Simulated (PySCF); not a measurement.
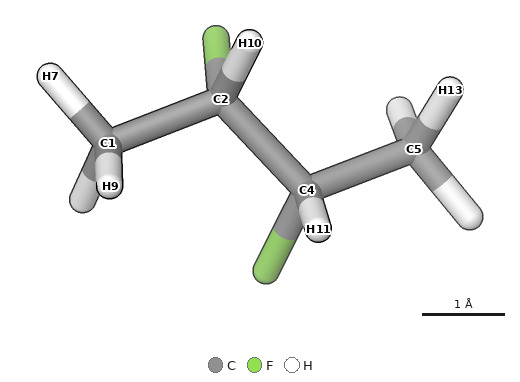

*The input geometry (stick view, seen at a tilt; atoms are numbered from 1 in the order of the input).*

Bond lengths as drawn: C–C 1.52 to 1.54 Å, C–F 1.38 Å and C–H 1.09 to 1.10 Å.

# Geometry relaxation, with input and output: C₄H₈F₂

System: C₄H₈F₂.
Method: PBE0-D3(BJ)/def2-SVP geometry optimisation from a GFN2-xTB Hessian, gas phase (PySCF 2.14.0).

The input
```
{"job": {"kind": "geom", "xc": "PBE0", "basis": "def2-SVP", "d3": "d3bj", "grid": 1, "maxiter": 40}, "charge": 0, "multiplicity": 1}
C     -1.910979    -0.257552     0.346656
C     -0.624702     0.147729    -0.354495
F     -0.438161    -0.661457    -1.458439
C      0.605046     0.058751     0.562533
C      1.915472     0.211762    -0.192366
F      0.603654    -1.155572     1.221110
H     -2.738384    -0.226006    -0.357216
H     -1.814096    -1.269430     0.732187
H     -2.112049     0.421741     1.169947
H     -0.689042     1.171597    -0.747439
H      0.505200     0.819795     1.348490
H      2.750203     0.090033     0.492972
H      1.965498     1.195823    -0.649325
H      1.981663    -0.547685    -0.967549
```

The first line tells a small driver script what to run in PySCF; the rest is the geometry in Å.

Machine: 1 CPU thread, shared host.

Launched with:
```bash
OMP_NUM_THREADS=1 python <driver script> task.json out
```

Output
```
step      E/eV     max force
  0     -9695.06372   0.8189
  1     -9695.09541   0.1680
  2     -9695.09579   0.0742
  3     -9695.09797   0.0466
  4     -9695.09793   0.0444
  5     -9695.09819   0.0057
```

Trajectory as extended XYZ (Å, eV, eV/Å), 6 frames, from step=0 to step=5
```
14
Properties=species:S:1:pos:R:3:forces:R:3 step=0 energy=-9695.06372
C    -1.9110   -0.2576    0.3467    0.6570   0.1680  -0.4560
C    -0.6247    0.1477   -0.3545    0.0640  -0.3450   0.3730
F    -0.4382   -0.6615   -1.4584    0.0460  -0.1200   0.0500
C     0.6050    0.0588    0.5625   -0.0070  -0.1680  -0.4830
C     1.9155    0.2118   -0.1924   -0.6630  -0.1490   0.4570
F     0.6037   -1.1556    1.2211   -0.0260  -0.1130  -0.0910
H    -2.7384   -0.2260   -0.3572   -0.3370   0.0510  -0.2480
H    -1.8141   -1.2694    0.7322    0.0650  -0.3470   0.1640
H    -2.1120    0.4217    1.1699   -0.1480   0.2620   0.3780
H    -0.6890    1.1716   -0.7474   -0.0230   0.2890   0.1110
H     0.5052    0.8198    1.3485   -0.0300   0.3090   0.0180
H     2.7502    0.0900    0.4930    0.3280   0.0000   0.2560
H     1.9655    1.1958   -0.6493    0.0840   0.4160  -0.2310
H     1.9817   -0.5477   -0.9675   -0.0100  -0.2510  -0.2960
14
Properties=species:S:1:pos:R:3:forces:R:3 step=1 energy=-9695.09541
C    -1.8969   -0.2779    0.3332   -0.0890  -0.0070   0.1180
C    -0.6230    0.1691   -0.3384    0.0390   0.0720  -0.0820
F    -0.4212   -0.6036   -1.4683   -0.0290   0.0340   0.0370
C     0.6011    0.0802    0.5599   -0.0570   0.0220   0.0910
C     1.9045    0.1847   -0.1907    0.1040   0.0610  -0.1170
F     0.5797   -1.1186    1.2509    0.0230   0.0350  -0.0090
H    -2.7418   -0.2001   -0.3676    0.0500  -0.0030   0.0380
H    -1.7966   -1.3240    0.6624    0.0010   0.0970  -0.0350
H    -2.1145    0.3463    1.2179    0.0330  -0.0760  -0.1190
H    -0.7071    1.2226   -0.6760    0.0110  -0.1030   0.0210
H     0.5162    0.8910    1.3119    0.0070  -0.0820  -0.0560
H     2.7518    0.1210    0.5096   -0.0620   0.0010  -0.0550
H     1.9687    1.1442   -0.7351   -0.0130  -0.1410   0.0880
H     1.9784   -0.6354   -0.9228   -0.0180   0.0910   0.0810
14
Properties=species:S:1:pos:R:3:forces:R:3 step=2 energy=-9695.09579
C    -1.9015   -0.2512    0.3425   -0.0580  -0.0430   0.0170
C    -0.6181    0.1346   -0.3468   -0.0120   0.0220  -0.0110
F    -0.4372   -0.6861   -1.4432    0.0160  -0.0050  -0.0210
C     0.6021    0.0476    0.5535    0.0140   0.0170   0.0290
C     1.9040    0.2141   -0.1878    0.0500  -0.0330  -0.0170
F     0.6092   -1.1733    1.2012   -0.0170   0.0030  -0.0030
H    -2.7353   -0.2354   -0.3739    0.0250   0.0050   0.0070
H    -1.8066   -1.2621    0.7617   -0.0110  -0.0070  -0.0100
H    -2.1318    0.4464    1.1606    0.0110   0.0100   0.0170
H    -0.6764    1.1730   -0.7223    0.0030   0.0170  -0.0130
H     0.4952    0.8286    1.3290   -0.0040   0.0000   0.0190
H     2.7514    0.0771    0.4981   -0.0140   0.0010   0.0080
H     1.9751    1.2164   -0.6330   -0.0140   0.0320  -0.0190
H     1.9692   -0.5302   -0.9924    0.0110  -0.0200  -0.0050
14
Properties=species:S:1:pos:R:3:forces:R:3 step=3 energy=-9695.09797
C    -1.9005   -0.2618    0.3397    0.0190   0.0140  -0.0350
C    -0.6200    0.1480   -0.3450    0.0020  -0.0140   0.0220
F    -0.4307   -0.6551   -1.4532    0.0040  -0.0050  -0.0160
C     0.6014    0.0606    0.5565    0.0020  -0.0050  -0.0230
C     1.9052    0.2031   -0.1892   -0.0250  -0.0040   0.0390
F     0.5969   -1.1513    1.2205   -0.0020  -0.0140   0.0080
H    -2.7395   -0.2086   -0.3668   -0.0120   0.0030  -0.0110
H    -1.8076   -1.2899    0.7116    0.0040  -0.0350   0.0110
H    -2.1148    0.4004    1.1899   -0.0110   0.0210   0.0360
H    -0.6879    1.1902   -0.7078   -0.0010   0.0210   0.0000
H     0.5023    0.8511    1.3232   -0.0020   0.0140   0.0080
H     2.7503    0.1056    0.5050    0.0140  -0.0020   0.0150
H     1.9658    1.1842   -0.6801    0.0050   0.0390  -0.0250
H     1.9784   -0.5770   -0.9571    0.0020  -0.0320  -0.0300
14
Properties=species:S:1:pos:R:3:forces:R:3 step=4 energy=-9695.09793
C    -1.8988   -0.2703    0.3364    0.0020   0.0010   0.0190
C    -0.6211    0.1598   -0.3413   -0.0030   0.0040  -0.0120
F    -0.4268   -0.6244   -1.4633   -0.0050   0.0090   0.0160
C     0.6010    0.0702    0.5588   -0.0010  -0.0040   0.0050
C     1.9049    0.1932   -0.1904    0.0080   0.0100  -0.0230
F     0.5889   -1.1342    1.2381    0.0030   0.0070  -0.0070
H    -2.7398   -0.2023   -0.3674    0.0020   0.0000   0.0060
H    -1.8016   -1.3086    0.6833   -0.0010   0.0250  -0.0090
H    -2.1139    0.3703    1.2055    0.0050  -0.0190  -0.0250
H    -0.6965    1.2079   -0.6886    0.0010  -0.0160   0.0070
H     0.5090    0.8706    1.3172    0.0020  -0.0100  -0.0070
H     2.7505    0.1192    0.5079   -0.0100  -0.0010  -0.0160
H     1.9639    1.1601   -0.7143    0.0010  -0.0380   0.0230
H     1.9797   -0.6122   -0.9350   -0.0040   0.0310   0.0250
14
Properties=species:S:1:pos:R:3:forces:R:3 step=5 energy=-9695.09819
C    -1.8994   -0.2667    0.3377    0.0000   0.0020  -0.0010
C    -0.6206    0.1546   -0.3428    0.0010   0.0010   0.0000
F    -0.4285   -0.6377   -1.4587   -0.0010   0.0010  -0.0030
C     0.6011    0.0664    0.5578   -0.0010   0.0010   0.0020
C     1.9049    0.1975   -0.1898   -0.0030   0.0000   0.0030
F     0.5925   -1.1407    1.2315    0.0000  -0.0020  -0.0010
H    -2.7397   -0.2054   -0.3674   -0.0010   0.0010  -0.0010
H    -1.8038   -1.3007    0.6954    0.0000  -0.0020  -0.0010
H    -2.1149    0.3828    1.1988    0.0000   0.0000   0.0020
H    -0.6928    1.2002   -0.6965    0.0000   0.0010   0.0020
H     0.5060    0.8633    1.3191    0.0000  -0.0020   0.0000
H     2.7505    0.1115    0.5061    0.0020  -0.0010   0.0030
H     1.9660    1.1707   -0.6985    0.0000   0.0040  -0.0020
H     1.9779   -0.5961   -0.9454    0.0000  -0.0040  -0.0040
```

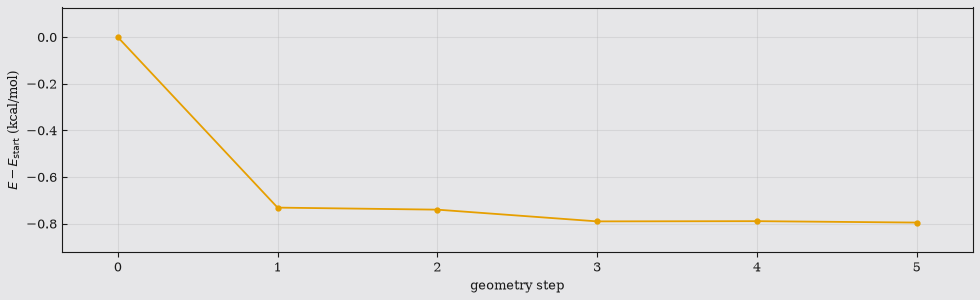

*Progress of the relaxation, step by step (steps are counted from 0).*

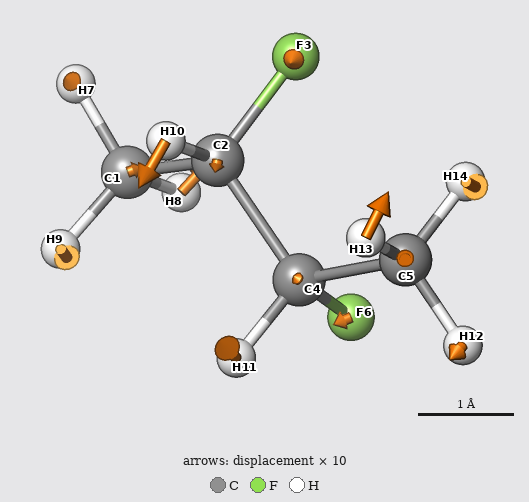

*The starting structure with the displacements as orange arrows, magnified 10 times (ball-and-stick view, seen at a tilt). The two geometries are laid on each other by the best rigid fit.*

The largest move after the best rigid fit is that of H10, 0.059 Å. Largest moves by element: H 0.059 Å, F 0.026 Å, C 0.018 Å. Among the contacts that change: C2–C4 1.537 → 1.520 Å, C1–H7 1.087 → 1.099 Å, C1–C2 1.520 → 1.509 Å, C2–H10 1.099 → 1.106 Å. The energy falls by 0.79 kcal/mol in 5 geometry steps. The largest force component goes from 0.66 to 0.004 eV/Å. (Atoms are counted from 1 in the order of the input.)

Summary

| quantity | value |
| --- | --- |
| outcome | converged |
| total energy | −356.288290 hartree |
| wall time | 86 s |
| peak memory | 0.6 GiB |

Hardware used: one thread of Intel Xeon at 2.5 GHz. The machine was shared with other jobs.
